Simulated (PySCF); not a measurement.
# PH3: NMR shifts at several levels of theory

How much do the NMR shifts of PH3 (`P`) depend on the level of theory, and what does each level cost?

Programs: PySCF 2.14.0, with density-fitted response routines of our own. Each step states its level of theory. These are calculated values for one molecule in the gas phase, unless marked as measured. Atoms are numbered from 0 throughout.

### Step 1. Starting geometry

4 atoms, charge 0, multiplicity 1; geometry from: GFN2-xTB.

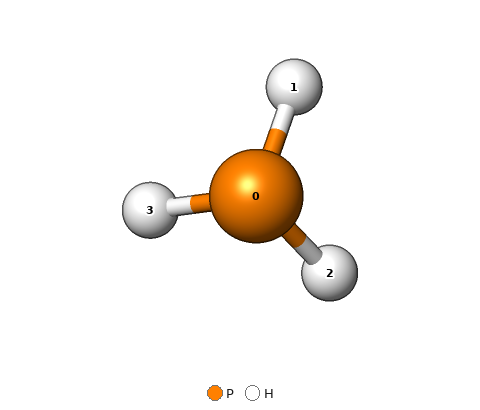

As it starts; phosphorus orange, hydrogen white, atoms numbered.

### Step 2. Shielding tensors: PW91/def2-SVP

The job: settings as JSON, then the geometry in Å.

```
{"job": {"kind": "nmr", "xc": "PW91", "basis": "def2-SVP", "pop": false}, "charge": 0, "multiplicity": 1}
P     -0.001477     0.003466     0.570380
H     -0.558658     1.008622    -0.205648
H      1.158342    -0.016325    -0.189555
H     -0.587973    -0.990990    -0.198030
```

Method: GIAO PW91/def2-SVP NMR shielding, non-relativistic, gas phase.

The run is started by

```console
$ OMP_NUM_THREADS=1 python probes_run.py task.json out
```

The driver reads the jobs from task.json and runs them one after another.

Log:

```text
coarse grid: 3488 points
cycle   1  E = -342.9556692878  dE = -1.213e-01  |g| = 1.137e-01  |ddm| = 1.575e+00
cycle   2  E = -342.9572298111  dE = -1.561e-03  |g| = 1.046e-01  |ddm| = 5.985e-01
cycle   3  E = -342.9611286719  dE = -3.899e-03  |g| = 1.377e-02  |ddm| = 2.678e-01
cycle   4  E = -342.9611842128  dE = -5.554e-05  |g| = 4.192e-03  |ddm| = 2.114e-02
cycle   5  E = -342.9611914655  dE = -7.253e-06  |g| = 6.690e-05  |ddm| = 5.890e-03
final grid: 28048 points
cycle   6  E = -343.0090672942  dE = -3.610e-06  |g| = 1.035e-03  |ddm| = 1.415e-02
cycle   7  E = -343.0090672791  dE =  1.505e-08  |g| = 9.725e-04  |ddm| = 4.121e-03
cycle   8  E = -343.0090675885  dE = -3.094e-07  |g| = 9.439e-05  |ddm| = 2.143e-03
cycle   9  E = -343.0090675922  dE = -3.741e-09  |g| = 1.555e-05  |ddm| = 1.592e-04
cycle  10  E = -343.0090675923  dE = -8.941e-11  |g| = 4.483e-07  |ddm| = 2.094e-05
converged SCF energy = -343.0090675923

GIAO shielding tensors (ppm)
atom      isotropic    diamagn.    paramagn.     s11        s22        s33       span
  0 P      645.451     964.108    -318.657    599.358    668.477    668.517     69.159
  1 H       30.489      30.047       0.442     26.172     27.269     38.026     11.854
  2 H       30.489      30.045       0.443     26.172     27.268     38.026     11.854
  3 H       30.487      30.044       0.442     26.170     27.267     38.023     11.853
```

It took 0.7 s on 1 thread, shared host.

Shifts follow as δ = σ(reference) − σ, with reference shieldings (ppm) from runs at the same level and on the same kind of geometry: 1H TMS 31.69, 31P PH3 645.5. The references are single molecules in the gas phase, so shifts against H2O, NH3, PH3, H3PO4 or CFCl3 are not on the usual liquid scales and can be off by tens of ppm. This molecule is itself the reference for 31P, where its shift is zero by definition. Atoms listed in one row are averaged.

```
     atoms               environment  σ (ppm)  δ (ppm)
H1, H2, H3  hydrogen on a phosphorus    30.49     1.20
        P0  phosphorus bonded to 3 H    645.5      0.0
```

### Step 3. NMR shieldings: HF/def2-TZVP

The job: settings as JSON, then the geometry in Å.

```
{"job": {"kind": "nmr", "xc": "HF", "basis": "def2-TZVP", "pop": false}, "charge": 0, "multiplicity": 1}
P     -0.001477     0.003466     0.570380
H     -0.558658     1.008622    -0.205648
H      1.158342    -0.016325    -0.189555
H     -0.587973    -0.990990    -0.198030
```

With the program's defaults for keys left out, this is: GIAO HF/def2-TZVP NMR shielding, non-relativistic, gas phase.

Log:

```text
final grid: 28048 points
cycle   1  E = -342.4665884039  dE = -2.110e-01  |g| = 1.626e-01  |ddm| = 1.166e+00
cycle   2  E = -342.4803283236  dE = -1.374e-02  |g| = 5.185e-02  |ddm| = 1.393e-01
cycle   3  E = -342.4819726596  dE = -1.644e-03  |g| = 1.690e-02  |ddm| = 5.994e-02
cycle   4  E = -342.4822040588  dE = -2.314e-04  |g| = 3.154e-03  |ddm| = 2.617e-02
cycle   5  E = -342.4822128270  dE = -8.768e-06  |g| = 4.739e-04  |ddm| = 7.248e-03
cycle   6  E = -342.4822129695  dE = -1.425e-07  |g| = 1.034e-04  |ddm| = 1.006e-03
cycle   7  E = -342.4822129754  dE = -5.905e-09  |g| = 1.599e-05  |ddm| = 1.822e-04
cycle   8  E = -342.4822129755  dE = -1.707e-10  |g| = 3.287e-06  |ddm| = 2.631e-05
converged SCF energy = -342.4822129755

GIAO shielding tensors (ppm)
atom      isotropic    diamagn.    paramagn.     s11        s22        s33       span
  0 P      595.903     966.270    -370.367    564.027    611.821    611.862     47.835
  1 H       30.618      30.641      -0.023     26.480     27.504     37.869     11.389
  2 H       30.618      30.639      -0.022     26.480     27.504     37.869     11.389
  3 H       30.616      30.638      -0.023     26.478     27.502     37.866     11.389
```

Run time: 0.2 s. Hardware: 1 thread, shared host.

Key values: δ P0 0.0, H1 1.78 ppm (means over like atoms).

### Step 4. NMR shieldings: LDA/def2-TZVP

The job: settings as JSON, then the geometry in Å.

```
{"job": {"kind": "nmr", "xc": "LDA", "basis": "def2-TZVP", "pop": false}, "charge": 0, "multiplicity": 1}
P     -0.001477     0.003466     0.570380
H     -0.558658     1.008622    -0.205648
H      1.158342    -0.016325    -0.189555
H     -0.587973    -0.990990    -0.198030
```

Level: GIAO LDA/def2-TZVP NMR shielding, non-relativistic, gas phase.

Log:

```text
coarse grid: 3488 points
cycle   1  E = -341.8510060730  dE = -1.162e-01  |g| = 1.735e-01  |ddm| = 1.184e+00
cycle   2  E = -341.8521039807  dE = -1.098e-03  |g| = 1.462e-01  |ddm| = 3.876e-01
cycle   3  E = -341.8591342175  dE = -7.030e-03  |g| = 4.682e-02  |ddm| = 2.223e-01
cycle   4  E = -341.8594564310  dE = -3.222e-04  |g| = 4.911e-03  |ddm| = 3.430e-02
cycle   5  E = -341.8594653960  dE = -8.965e-06  |g| = 8.040e-04  |ddm| = 4.772e-03
final grid: 28048 points
cycle   6  E = -341.8517169397  dE = -1.923e-06  |g| = 1.117e-03  |ddm| = 4.419e-03
cycle   7  E = -341.8517169763  dE = -3.661e-08  |g| = 6.315e-04  |ddm| = 1.006e-03
cycle   8  E = -341.8517170686  dE = -9.235e-08  |g| = 2.098e-04  |ddm| = 5.994e-04
cycle   9  E = -341.8517170826  dE = -1.401e-08  |g| = 2.010e-05  |ddm| = 1.798e-04
cycle  10  E = -341.8517170827  dE = -1.190e-10  |g| = 1.822e-06  |ddm| = 2.605e-05
converged SCF energy = -341.8517170827

GIAO shielding tensors (ppm)
atom      isotropic    diamagn.    paramagn.     s11        s22        s33       span
  0 P      595.193     968.247    -373.054    535.203    625.166    625.210     90.007
  1 H       30.083      29.538       0.545     25.723     26.809     37.717     11.994
  2 H       30.083      29.536       0.546     25.723     26.809     37.716     11.994
  3 H       30.081      29.535       0.546     25.721     26.807     37.714     11.993
```

Run time: 0.5 s. Hardware: 1 thread, shared host.

This run: δ P0 0.0, H1 1.38 ppm (means over like atoms).

### Step 5. NMR shieldings: PBE/def2-TZVP

The job: settings as JSON, then the geometry in Å.

```
{"job": {"kind": "nmr", "xc": "PBE", "basis": "def2-TZVP", "pop": false}, "charge": 0, "multiplicity": 1}
P     -0.001477     0.003466     0.570380
H     -0.558658     1.008622    -0.205648
H      1.158342    -0.016325    -0.189555
H     -0.587973    -0.990990    -0.198030
```

With the program's defaults for keys left out, this is: GIAO PBE/def2-TZVP NMR shielding, non-relativistic, gas phase.

Log:

```text
coarse grid: 3488 points
cycle   1  E = -342.9753279944  dE = -1.167e-01  |g| = 1.448e-01  |ddm| = 1.202e+00
cycle   2  E = -342.9773784688  dE = -2.050e-03  |g| = 1.115e-01  |ddm| = 3.294e-01
cycle   3  E = -342.9815749517  dE = -4.196e-03  |g| = 3.475e-02  |ddm| = 1.739e-01
cycle   4  E = -342.9817523667  dE = -1.774e-04  |g| = 4.440e-03  |ddm| = 2.739e-02
cycle   5  E = -342.9817594343  dE = -7.068e-06  |g| = 9.726e-04  |ddm| = 4.801e-03
final grid: 28048 points
cycle   6  E = -342.9807170891  dE = -6.956e-06  |g| = 3.309e-03  |ddm| = 1.116e-02
cycle   7  E = -342.9807170629  dE =  2.623e-08  |g| = 2.847e-03  |ddm| = 5.090e-03
cycle   8  E = -342.9807184864  dE = -1.424e-06  |g| = 3.116e-04  |ddm| = 2.899e-03
cycle   9  E = -342.9807185225  dE = -3.609e-08  |g| = 4.369e-05  |ddm| = 3.472e-04
cycle  10  E = -342.9807185231  dE = -6.424e-10  |g| = 2.579e-06  |ddm| = 3.856e-05
converged SCF energy = -342.9807185231

GIAO shielding tensors (ppm)
atom      isotropic    diamagn.    paramagn.     s11        s22        s33       span
  0 P      589.100     968.020    -378.920    536.004    615.627    615.669     79.666
  1 H       30.446      30.068       0.379     26.207     27.351     37.781     11.574
  2 H       30.446      30.066       0.380     26.207     27.350     37.781     11.574
  3 H       30.444      30.065       0.379     26.205     27.349     37.778     11.573
```

Wall time 0.8 s (1 thread, shared host).

Key values: δ P0 0.0, H1 1.43 ppm (means over like atoms).

### Step 6. Shielding tensors: BLYP/def2-TZVP

The job: settings as JSON, then the geometry in Å.

```
{"job": {"kind": "nmr", "xc": "BLYP", "basis": "def2-TZVP", "pop": false}, "charge": 0, "multiplicity": 1}
P     -0.001477     0.003466     0.570380
H     -0.558658     1.008622    -0.205648
H      1.158342    -0.016325    -0.189555
H     -0.587973    -0.990990    -0.198030
```

With the program's defaults for keys left out, this is: GIAO BLYP/def2-TZVP NMR shielding, non-relativistic, gas phase.

Log:

```text
coarse grid: 3488 points
cycle   1  E = -343.1373478253  dE = -1.177e-01  |g| = 1.466e-01  |ddm| = 1.203e+00
cycle   2  E = -343.1392629821  dE = -1.915e-03  |g| = 1.172e-01  |ddm| = 3.489e-01
cycle   3  E = -343.1439170663  dE = -4.654e-03  |g| = 3.471e-02  |ddm| = 1.832e-01
cycle   4  E = -343.1440867966  dE = -1.697e-04  |g| = 4.759e-03  |ddm| = 2.779e-02
cycle   5  E = -343.1440944602  dE = -7.664e-06  |g| = 1.330e-03  |ddm| = 5.514e-03
final grid: 28048 points
cycle   6  E = -343.1406052922  dE = -3.101e-06  |g| = 1.470e-03  |ddm| = 5.062e-03
cycle   7  E = -343.1406049279  dE =  3.643e-07  |g| = 1.801e-03  |ddm| = 3.481e-03
cycle   8  E = -343.1406061044  dE = -1.176e-06  |g| = 1.977e-04  |ddm| = 1.928e-03
cycle   9  E = -343.1406061064  dE = -2.022e-09  |g| = 1.484e-05  |ddm| = 7.947e-05
cycle  10  E = -343.1406061065  dE = -7.151e-11  |g| = 2.615e-06  |ddm| = 1.945e-05
converged SCF energy = -343.1406061065

GIAO shielding tensors (ppm)
atom      isotropic    diamagn.    paramagn.     s11        s22        s33       span
  0 P      567.322     967.443    -400.120    518.034    591.945    591.989     73.955
  1 H       30.672      30.403       0.269     26.583     27.750     37.684     11.100
  2 H       30.672      30.402       0.270     26.583     27.749     37.684     11.101
  3 H       30.670      30.401       0.269     26.581     27.748     37.681     11.100
```

Run time: 0.8 s. Hardware: 1 thread, shared host.

In short: δ P0 0.0, H1 1.42 ppm (means over like atoms).

### Step 7. Shielding tensors: BP86/def2-TZVP

The job: settings as JSON, then the geometry in Å.

```
{"job": {"kind": "nmr", "xc": "BP86", "basis": "def2-TZVP", "pop": false}, "charge": 0, "multiplicity": 1}
P     -0.001477     0.003466     0.570380
H     -0.558658     1.008622    -0.205648
H      1.158342    -0.016325    -0.189555
H     -0.587973    -0.990990    -0.198030
```

Level: GIAO BP86/def2-TZVP NMR shielding, non-relativistic, gas phase.

Log:

```text
coarse grid: 3488 points
cycle   1  E = -343.1826015904  dE = -1.167e-01  |g| = 1.438e-01  |ddm| = 1.200e+00
cycle   2  E = -343.1847138924  dE = -2.112e-03  |g| = 1.110e-01  |ddm| = 3.230e-01
cycle   3  E = -343.1887415787  dE = -4.028e-03  |g| = 3.338e-02  |ddm| = 1.690e-01
cycle   4  E = -343.1889019858  dE = -1.604e-04  |g| = 4.527e-03  |ddm| = 2.613e-02
cycle   5  E = -343.1889092290  dE = -7.243e-06  |g| = 1.034e-03  |ddm| = 4.854e-03
final grid: 28048 points
cycle   6  E = -343.1883522433  dE = -3.745e-06  |g| = 2.019e-03  |ddm| = 7.527e-03
cycle   7  E = -343.1883523671  dE = -1.238e-07  |g| = 1.440e-03  |ddm| = 2.386e-03
cycle   8  E = -343.1883526814  dE = -3.143e-07  |g| = 1.468e-04  |ddm| = 1.322e-03
cycle   9  E = -343.1883526884  dE = -6.985e-09  |g| = 3.152e-05  |ddm| = 1.978e-04
cycle  10  E = -343.1883526887  dE = -3.465e-10  |g| = 3.215e-06  |ddm| = 2.789e-05
converged SCF energy = -343.1883526887

GIAO shielding tensors (ppm)
atom      isotropic    diamagn.    paramagn.     s11        s22        s33       span
  0 P      583.280     967.926    -384.646    531.031    609.383    609.426     78.395
  1 H       30.496      30.160       0.335     26.295     27.453     37.740     11.445
  2 H       30.496      30.159       0.336     26.294     27.452     37.740     11.445
  3 H       30.494      30.158       0.336     26.293     27.451     37.737     11.444
```

Run time: 0.8 s. Hardware: 1 thread, shared host.

This run: δ P0 0.0, H1 1.44 ppm (means over like atoms).

(Continued in part 2 of 2.)
